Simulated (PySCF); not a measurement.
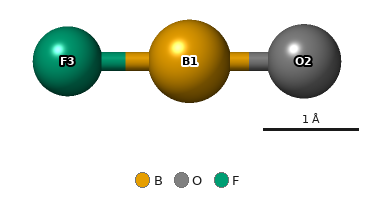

Figure 1. The input geometry (ball-and-stick view, seen on its broad side; atoms are numbered from 1 in the order of the input).

Frequency calculation of BOF

BOF, computed with RKS PBE0-D4/def2-TZVP, density fitting (PySCF 2.14.0).

The geometry comes from this level: PBE0-D4/def2-TZVP.

Input:
```python
import json, numpy as np
from pyscf import gto, scf, dft, mp, cc
EV, BOHR = 27.211386245988, 0.529177210903
mol = gto.M(atom="""
B -0.512887 0.305473 1.005204
O -0.618168 -0.838731 1.371604
F -0.400849 1.521911 0.615827
""", basis="def2-tzvp", charge=0, spin=0, max_memory=8670, verbose=0)
def mean_field(mol, dm=None):
    mf = dft.RKS(mol, xc="pbe0").density_fit()
    mf.conv_tol = 1e-9; mf.grids.level = 4
    mf.kernel(dm0=dm)
    if not mf.converged: mf = mf.newton().run(mf.mo_coeff, mf.mo_occ)
    assert mf.converged
    return mf
def d4(mol):
    from pyscf.dispersion.dftd4 import DFTD4Dispersion
    real = gto.M(atom=[(mol.atom_pure_symbol(i), mol.atom_coord(i)) for i in range(3)], unit='B', charge=mol.charge, spin=None, basis='def2-svp', verbose=0)
    r = DFTD4Dispersion(real, xc="pbe0", atm=True).get_dispersion(grad=True); return r["energy"], r["gradient"]
def energy_and_gradient(mol, dm=None):
    mf = mean_field(mol, dm); e, g = d4(mol)
    return mf, (mf.e_tot + e) * EV, (mf.nuc_grad_method().kernel()[:3] + g) * EV / BOHR
out = {}
from pyscf.hessian import thermo
mf = mean_field(mol); n = mol.natm; h = mf.Hessian().kernel(); x0 = mol.atom_coords()
for i in range(n):
    for a in range(3):
        g = []
        for s in (1, -1):
            x = x0.copy(); x[i, a] += s * 0.005; g.append(d4(mol.set_geom_(x, unit='B', inplace=False))[1])
        h[i, :, a, :] += (g[0] - g[1]) / 0.01
for i in range(n): h[i, i] -= h[i].sum(0)  # translational sum rule: the analytic Hessian lacks the grid's response
w = thermo.harmonic_analysis(mol, h, imaginary_freq=False)['freq_wavenumber']; r = w[w > 0] * 1.239842e-4; T = [298.15, 498.15, 698.15, 898.15]
print("Vibrations: " + " ".join(f"{a:.2f}" for a in w) + f" cm⁻¹, zero-point energy {r.sum() / 2:.6f} eV")
A = [r.sum() / 2 + 8.617333e-5 * t * np.log(1 - np.exp(-r / 8.617333e-5 / t)).sum() for t in T]
out.update(energy=(mf.e_tot + d4(mol)[0]) * EV, converged=True, hessian=(h.transpose(0, 2, 1, 3).reshape(3 * n, -1) * EV / BOHR**2).round(5).tolist(), temperatures=T, free_energy=A)
out['s2'] = mf.spin_square()[0]; out['nelec'] = mol.nelec
print(f"Total energy {out['energy']:.6f} eV, <S^2> {out['s2']:.4f}")
json.dump(out, open("out.json", "w"), default=float)
```

Hardware: 4 threads of Arm Neoverse V2, 23 GiB of memory available, shared host.

Launched with:
```bash
OMP_NUM_THREADS=4 python run.py
```

Output:
```
Vibrations: 514.50 514.51 1033.09 2149.77 cm⁻¹, zero-point energy 0.261103 eV
Total energy -5439.013374 eV, <S^2> 0.0000
```

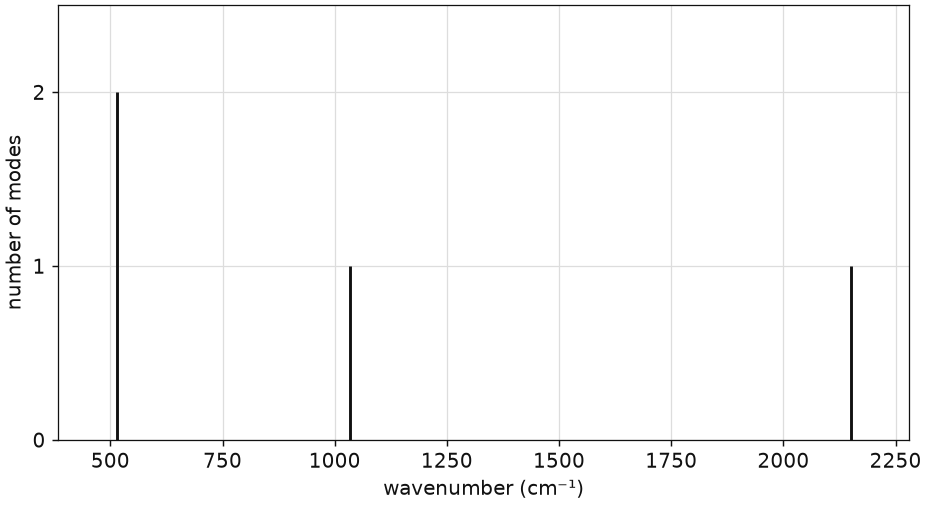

Figure 2. Harmonic vibrational wavenumbers from the force constants; neighbouring modes closer than 7 cm⁻¹ are counted in one stick. 4 modes from 514 to 2150 cm⁻¹, none imaginary.

Key numbers:

```json
{"quantity": "outcome", "value": "converged"}
{"quantity": "total energy", "value": "−5439.0134 eV"}
{"quantity": "wall time", "value": "16 s (CPU time 56 s)"}
{"quantity": "peak memory", "value": "1.3 GiB"}
```
